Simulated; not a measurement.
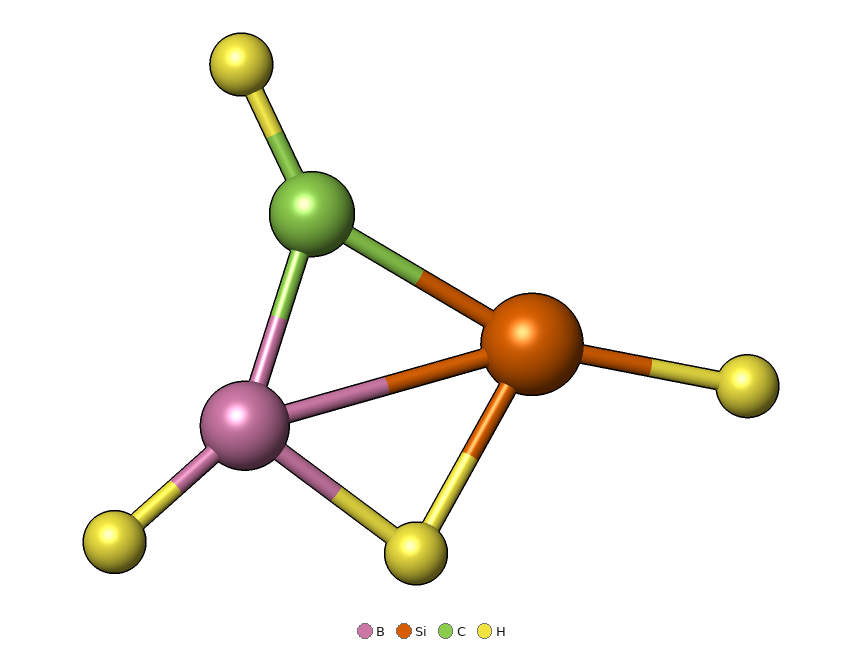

Simulated data, not a measurement (program: the program).

Rendered structure (ball-and-stick style). Every bond is drawn as one stick, whatever its order.

The species has charge +1 and is a spin singlet.

What does the picture show?

The species is CH4BSi(+). The point group is Cs. All atoms lie on one plane.

Run time: the PBE0-D4/def2-TZVP run behind this (7 atoms in its input) took 13 s of wall time on 2 threads of Arm Neoverse V2. The host was shared, so the time is rough. The program was a development build.
